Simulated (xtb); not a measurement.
**Geometry relaxation of CH₆GeN (part 1 of 5)**

CH₆GeN, multiplicity 2, computed with GFN1-xTB (xtb 6.7.1 later snapshot).

The geometry comes from this level: GFN2-xTB.

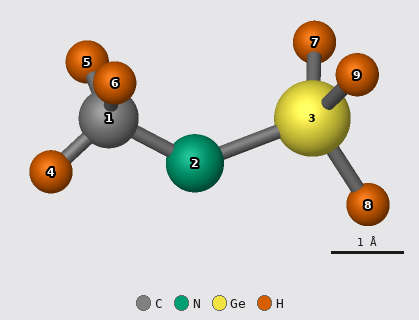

Figure 1. The starting structure (ball-and-stick view, seen at a tilt; atoms are numbered from 1 in the order of the input). Sticks mark near contacts. Bond lengths as drawn: C–H 1.10 Å, C–N 1.40 Å, Ge–H 1.49 to 1.51 Å and Ge–N 1.78 Å.

### The input (start.xyz)
```
9

C     -0.44977000     1.04893000    -0.93805000
N     -0.60695000    -0.19279000    -0.30888000
Ge     0.37405000    -1.06693000     0.88728000
H     -1.26402000     1.20421000    -1.65414000
H      0.50677000     1.12664000    -1.47284000
H     -0.46695000     1.87570000    -0.21345000
H      1.79558000    -1.28967000     0.43924000
H     -0.32682000    -2.36881000     1.05655000
H      0.43811000    -0.33728000     2.20429000
```

Hardware: 1 thread of Arm Neoverse V2, 112 GiB of memory available, shared host.

Launch command:
```bash
xtb start.xyz --uhf 1 --ohess --gfn 1 --parallel 1 > xtb.out
```

### The program's output
```
* xtb version 6.7.1
   ID    Z sym.   atoms
    1    6 C      1
    2    7 N      2
    3   32 Ge     3
    4    1 H      4-9

           -------------------------------------------------
          |                Calculation Setup                |
           -------------------------------------------------

          program call               : xtb start.xyz --uhf 1 --ohess --gfn 1 --parallel 1
          coordinate file            : start.xyz
          omp threads                :                     1

           -------------------------------------------------
          |                 G F N 1 - x T B                 |
           -------------------------------------------------

      * Hamiltonian:
        H0-scaling (s, p, d)           1.850000    2.250000    2.000000
        zeta-weighting                 0.000000
      * Dispersion:
        s8                             2.400000
        a1                             0.630000
        a2                             5.000000
        s9                             0.000000
      * Repulsion:
        kExp                           1.500000
        rExp                           1.000000
      * Coulomb:
        alpha                          2.000000
        third order                    atomic
        anisotropic                    false
      * Halogen bond correction:
        rad-scale                      1.300000
        damping                        0.440000

          ...................................................
          :                      SETUP                      :
          :.................................................:
          :  # basis functions                  30          :
          :  # atomic orbitals                  29          :
          :  # shells                           19          :
          :  # electrons                        19          :
          :  # halogen bonds                     0          :
          :  max. iterations                   250          :
          :  Hamiltonian                  GFN1-xTB          :
          :  restarted?                      false          :
          :  GBSA solvation                  false          :
          :  PC potential                    false          :
          :  electronic temp.          300.0000000     K    :
          :  accuracy                    1.0000000          :
          :  -> integral cutoff          0.2500000E+02      :
          :  -> integral neglect         0.1000000E-07      :
          :  -> SCF convergence          0.1000000E-05 Eh   :
          :  -> wf. convergence          0.2000000E-04 e    :
          :  Broyden damping             0.4000000          :
          :  net charge                          0          :
          :  unpaired electrons                  1          :
          ...................................................

 iter      E             dE          RMSdq      gap      omega  full diag
   1    -10.1354660 -0.101355E+02  0.595E+00    4.83       0.0  T
   2    -10.1877648 -0.522988E-01  0.345E+00    3.79       1.0  T
   3    -10.1549057  0.328591E-01  0.197E+00    5.91       1.0  T
   4    -10.2017670 -0.468614E-01  0.379E-01    4.35       1.0  T
   5    -10.2025083 -0.741266E-03  0.730E-02    4.50       1.0  T
   6    -10.2025098 -0.148118E-05  0.361E-02    4.52       1.0  T
   7    -10.2025146 -0.480066E-05  0.490E-03    4.50       6.8  T
   8    -10.2025146 -0.125741E-07  0.115E-03    4.50      29.1  T
   9    -10.2025146 -0.904947E-09  0.945E-04    4.50      35.3  T
  10    -10.2025146 -0.161800E-08  0.872E-05    4.50     382.4  T
  11    -10.2025146 -0.887681E-10  0.481E-05    4.50     693.6  T

   *** convergence criteria satisfied after 11 iterations ***

         #    Occupation            Energy/Eh            Energy/eV
      -------------------------------------------------------------
         1        2.0000           -0.7400203             -20.1370
       ...           ...                  ...                  ...
         4        2.0000           -0.5511638             -14.9979
         5        2.0000           -0.5490729             -14.9410
         6        2.0000           -0.5115411             -13.9197
         7        2.0000           -0.4790880             -13.0366
         8        2.0000           -0.4739991             -12.8982
         9        1.9981           -0.4093099             -11.1379
        10        1.0019           -0.3974434             -10.8150 (HOMO)
        11                         -0.2320153              -6.3135 (LUMO)
        12                         -0.2266647              -6.1679
        13                         -0.1969848              -5.3602
        14                         -0.1854673              -5.0468
        15                         -0.1779302              -4.8417
       ...                                ...                  ...
        29                          0.5249420              14.2844
      -------------------------------------------------------------
                  HL-Gap            0.1654281 Eh            4.5015 eV
             Fermi-level           -0.3590530 Eh           -9.7703 eV

 SCC (total)                   0 d,  0 h,  0 min,  0.004 sec
 SCC setup                      ...        0 min,  0.000 sec (  1.226%)
 Dispersion                     ...        0 min,  0.000 sec (  0.516%)
 classical contributions        ...        0 min,  0.000 sec (  0.121%)
 integral evaluation            ...        0 min,  0.001 sec ( 22.587%)
 iterations                     ...        0 min,  0.001 sec ( 34.061%)
 molecular gradient             ...        0 min,  0.002 sec ( 38.642%)
 printout                       ...        0 min,  0.000 sec (  2.665%)

         :::::::::::::::::::::::::::::::::::::::::::::::::::::
         ::                     SUMMARY                     ::
         :::::::::::::::::::::::::::::::::::::::::::::::::::::
         :: total energy             -10.109839689242 Eh    ::
         :: gradient norm              0.040694037299 Eh/a0 ::
         :: HOMO-LUMO gap              4.501527515776 eV    ::
         ::.................................................::
         :: SCC energy               -10.202514588870 Eh    ::
         :: -> electrostatic           0.034135174391 Eh    ::
         :: repulsion energy           0.094882861409 Eh    ::
         :: dispersion energy         -0.002207961781 Eh    ::
         :: halogen bond corr.         0.000000000000 Eh    ::
         :: add. restraining           0.000000000000 Eh    ::
         :: total charge               0.000000000000 e     ::
         :::::::::::::::::::::::::::::::::::::::::::::::::::::

      -----------------------------------------------------------
     |                   =====================                   |
     |                        A N C O P T                        |
     |                   =====================                   |
     |               Approximate Normal Coordinate               |
     |                Rational Function Optimizer                |
      -----------------------------------------------------------

          ...................................................
          :                      SETUP                      :
          :.................................................:
          :   optimization level            normal          :
          :   max. optcycles                   200          :
          :   ANC micro-cycles                  20          :
          :   degrees of freedom                21          :
          :.................................................:
          :   RF solver                   davidson          :
          :   write xtbopt.log                true          :
          :   linear?                        false          :
          :   energy convergence         0.5000000E-05 Eh   :
          :   grad. convergence          0.1000000E-02 Eh/α :
          :   maximum RF displ.          1.0000000          :
          :   Hlow (freq-cutoff)         0.1000000E-01      :
          :   Hmax (freq-cutoff)         5.0000000          :
          :   S6 in model hess.         20.0000000          :
          ...................................................

generating ANC from exact Hessian ...
Using Lindh-Hessian (1995)
 Shifting diagonal of input Hessian by    7.5913357812175380E-003
 Lowest  eigenvalues of input Hessian
    0.000000    0.000000    0.000000    0.000000    0.000000    0.000000
    0.010000    0.016153    0.016466    0.023159    0.023970    0.028007
    0.042777    0.047629    0.107368    0.113586    0.126288    0.161612
 Highest eigenvalues
    0.501091    0.549377    0.879256    1.079708    1.128922    1.553211

........................................................................
.............................. CYCLE    1 ..............................
........................................................................

 iter      E             dE          RMSdq      gap      omega  full diag
   1    -10.2025146 -0.102025E+02  0.422E-06    4.50       0.0  T
   2    -10.2025146 -0.108358E-12  0.281E-06    4.50   11870.8  T
   3    -10.2025146 -0.188294E-12  0.892E-07    4.50   37388.3  T
     SCC iter.                  ...        0 min,  0.000 sec
     gradient                   ...        0 min,  0.002 sec
 * total energy  :   -10.1098397 Eh     change       -0.3741185E-10 Eh
   gradient norm :     0.0406939 Eh/α   predicted     0.0000000E+00 (-100.00%)
   displ. norm   :     0.1471324 α      lambda       -0.2984390E-02
   maximum displ.:     0.1034371 α      in ANC's #8, #6, #18, ...

........................................................................
.............................. CYCLE    2 ..............................
........................................................................

 iter      E             dE          RMSdq      gap      omega  full diag
   1    -10.2022364 -0.102022E+02  0.124E-01    4.47       0.0  T
   2    -10.2022583 -0.218551E-04  0.510E-02    4.55       1.0  T
   3    -10.2022650 -0.670438E-05  0.473E-02    4.49       1.0  T
   4    -10.2022840 -0.190307E-04  0.774E-03    4.52       4.3  T
   5    -10.2022842 -0.248897E-06  0.108E-03    4.51      31.0  T
   6    -10.2022842 -0.706553E-08  0.196E-04    4.51     170.2  T
   7    -10.2022842 -0.712372E-10  0.411E-05    4.51     811.1  T
     SCC iter.                  ...        0 min,  0.001 sec
     gradient                   ...        0 min,  0.002 sec
 * total energy  :   -10.1121068 Eh     change       -0.2267065E-02 Eh
   gradient norm :     0.0240923 Eh/α   predicted    -0.1524499E-02 ( -32.75%)
   displ. norm   :     0.2537785 α      lambda       -0.2609652E-02
   maximum displ.:     0.1930504 α      in ANC's #3, #8, #18, ...

........................................................................
.............................. CYCLE    3 ..............................
........................................................................

 iter      E             dE          RMSdq      gap      omega  full diag
   1    -10.2003368 -0.102003E+02  0.161E-01    4.47       0.0  T
   2    -10.2003660 -0.292864E-04  0.707E-02    4.54       1.0  T
   3    -10.2003615  0.450130E-05  0.631E-02    4.47       1.0  T
   4    -10.2003959 -0.343360E-04  0.925E-03    4.51       3.6  T
   5    -10.2003965 -0.598040E-06  0.886E-04    4.51      37.6  T
   6    -10.2003965 -0.645290E-08  0.284E-04    4.51     117.3  T
   7    -10.2003965 -0.468599E-09  0.187E-05    4.51    1786.6  T
   8    -10.2003965 -0.914824E-12  0.188E-06    4.51   17717.6  T
     SCC iter.                  ...        0 min,  0.001 sec
     gradient                   ...        0 min,  0.002 sec
 * total energy  :   -10.1136051 Eh     change       -0.1498317E-02 Eh
   gradient norm :     0.0091154 Eh/α   predicted    -0.1388860E-02 (  -7.31%)
   displ. norm   :     0.1333931 α      lambda       -0.3521671E-03
   maximum displ.:     0.1240652 α      in ANC's #3, #8, #1, ...

........................................................................
.............................. CYCLE    4 ..............................
........................................................................

 iter      E             dE          RMSdq      gap      omega  full diag
   1    -10.2002240 -0.102002E+02  0.256E-02    4.49       0.0  T
   2    -10.2002253 -0.127013E-05  0.136E-02    4.51       2.5  T
   3    -10.2002249  0.410332E-06  0.103E-02    4.49       3.2  T
   4    -10.2002260 -0.118928E-05  0.184E-03    4.50      18.1  T
   5    -10.2002260 -0.404141E-08  0.429E-04    4.50      77.7  T
   6    -10.2002260 -0.156556E-09  0.131E-04    4.50     253.6  T
   7    -10.2002260 -0.126539E-09  0.215E-05    4.50    1551.9  T
     SCC iter.                  ...        0 min,  0.001 sec
     gradient                   ...        0 min,  0.002 sec
 * total energy  :   -10.1138687 Eh     change       -0.2635957E-03 Eh
   gradient norm :     0.0071724 Eh/α   predicted    -0.1792180E-03 ( -32.01%)
   displ. norm   :     0.1712294 α      lambda       -0.3089893E-03
   maximum displ.:     0.1617223 α      in ANC's #3, #8, #1, ...

........................................................................
.............................. CYCLE    5 ..............................
........................................................................

 iter      E             dE          RMSdq      gap      omega  full diag
   1    -10.2007093 -0.102007E+02  0.198E-02    4.49       0.0  T
   2    -10.2007110 -0.168452E-05  0.803E-03    4.50       4.2  T
   3    -10.2007111 -0.685520E-07  0.308E-03    4.49      10.8  T
   4    -10.2007111 -0.356536E-07  0.224E-03    4.50      14.9  T
   5    -10.2007112 -0.591764E-07  0.649E-04    4.49      51.4  T
   6    -10.2007112 -0.302519E-09  0.743E-05    4.49     448.4  T
   7    -10.2007112 -0.973976E-11  0.922E-06    4.49    3616.2  T
     SCC iter.                  ...        0 min,  0.001 sec
     gradient                   ...        0 min,  0.002 sec
 * total energy  :   -10.1140644 Eh     change       -0.1957820E-03 Eh
   gradient norm :     0.0042123 Eh/α   predicted    -0.1590237E-03 ( -18.78%)
   displ. norm   :     0.0839614 α      lambda       -0.8294164E-04
   maximum displ.:     0.0720750 α      in ANC's #3, #8, #2, ...

........................................................................
.............................. CYCLE    6 ..............................
........................................................................
```

Timing: the xtb run behind this (9 atoms in its input) needed 0.28 s of wall time on one thread of Arm Neoverse V2. The machine was shared, so the time is rough.
